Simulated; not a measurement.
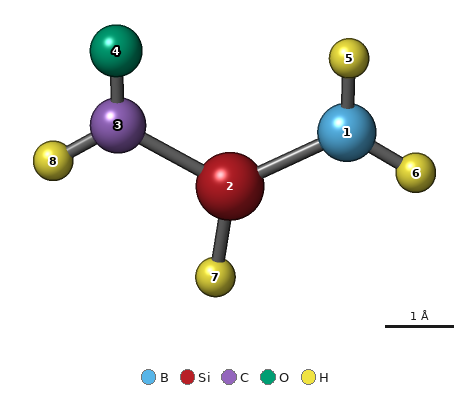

Fig. 1: The structure (ball-and-stick view, seen at a tilt; atoms are numbered from 1 in the order of the input).

**Single-point calculation of CH₄BOSi**

CH₄BOSi, multiplicity 2, computed with wB97M-V/def2-SVP, UKS.

The geometry was optimised with B3LYP/def2-SVP.

### What the program printed
```
Functional definition: wB97M-V
  name "wB97M-V"
  parameter omega = 0.3/bohr
  parameter cx = 0.15
  parameter cx01 = 1.007
  parameter cx10 = 0.259
  parameter css00 = 0.443
  parameter css04 = -1.437
  parameter css10 = -4.535
  parameter css20 = -3.390
  parameter css43 = 4.278
  parameter cos00 = 1.000
  parameter cos10 = 1.358
  parameter cos20 = 2.924
  parameter cos21 = -8.812
  parameter cos60 = -1.390
  parameter cos61 = 9.142
  parameter b = 6.0
  parameter c = 0.01
  gx(w, u) = 1 - cx + cx01*u + cx10*w
  gss(w, u) = css00 + css04*u^4 + css10*w + css20*w^2 + css43*w^4*u^3
  gos(w, u) = cos00 + cos10*w + (cos20 + cos21*u)*w^2 + (cos60 + cos61*u)*w^6
  exchange = spin_sum(e_x_unif_sr(omega)*gx(b97_w, b97_u_x)) + cx*exact_x_sr(omega) + exact_x_lr(omega)
  correlation = spin_sum(e_c_pw_mod_same_spin*gss(b97_w, b97_u_same))
      + integral(e_c_pw_mod_opposite_spin*gos(b97_w_opposite, b97_u_opposite)) + vv10(b, c)
792 factors; integrals over basis functions are off by at most 1.4e-3 eV
250 factors; integrals over basis functions are off by at most 1.2e-5 eV
mean field evaluation 1: about -11688.7262 eV, gradient 2.8e1 eV
mean field evaluation 2: about -11686.2177 eV, gradient 4.1e1 eV
mean field evaluation 4: about -11692.4495 eV, gradient 1.6e0 eV
mean field evaluation 8: about -11692.5562 eV, gradient 1.7e-1 eV
mean field evaluation 16: about -11692.5572 eV, gradient 9.9e-4 eV
mean field -11692.55722635 eV, -429.6935525684 hartree, gradient 5.4e-5 eV, S^2 0.753887; 0 other end points of the search recorded, 0 dependent functions left out
reference -11692.55726462 eV, -429.6935539748 hartree; 19, 18 occupied and 61, 62 virtual orbitals, 792 factors
Total energy: -11692.55726462 eV, -429.6935539748 hartree
```

This output came from the following input.

### The input
```yaml
crystal:
  periodic: [false, false, false]
  atoms:
    - {symbol: B, position_ang: [-0.937993, 1.041383, -1.075324]}
    - {symbol: Si, position_ang: [0.043804, -0.478861, -0.358351]}
    - {symbol: C, position_ang: [0.228145, -0.775086, 1.525913]}
    - {symbol: O, position_ang: [-0.258841, -0.019161, 2.338997]}
    - {symbol: H, position_ang: [-1.445817, 1.822217, -0.314753]}
    - {symbol: H, position_ang: [-1.032393, 1.193110, -2.265907]}
    - {symbol: H, position_ang: [0.728514, -1.535195, -1.159856]}
    - {symbol: H, position_ang: [0.805080, -1.682206, 1.863080]}
basis:
  gaussian: {orbitals: def2-SVP}
magnetization: {spin_polarized: true, initial_magnetization: 1}
total_charge: 0
hamiltonian: {xc: {name: wB97M-V}}
```

Run as:
```bash
dft run molecule.yaml --threads 1 --pin off --max-ram 3480MiB --events-out events.jsonl --progress --plain --runs-dir runs
```

### Results in brief

```json
{"quantity": "outcome", "value": "converged"}
{"quantity": "total energy", "value": "−429.693554 hartree"}
{"quantity": "basis functions", "value": "80"}
{"quantity": "⟨S²⟩", "value": "0.754"}
{"quantity": "SCF solution under orbital rotations", "value": "stable"}
{"quantity": "hardware", "value": "1 thread of Arm Neoverse V1, 112 GiB of memory available, shared host"}
{"quantity": "wall time", "value": "20 s"}
{"quantity": "peak memory", "value": "0.33 GiB"}
```
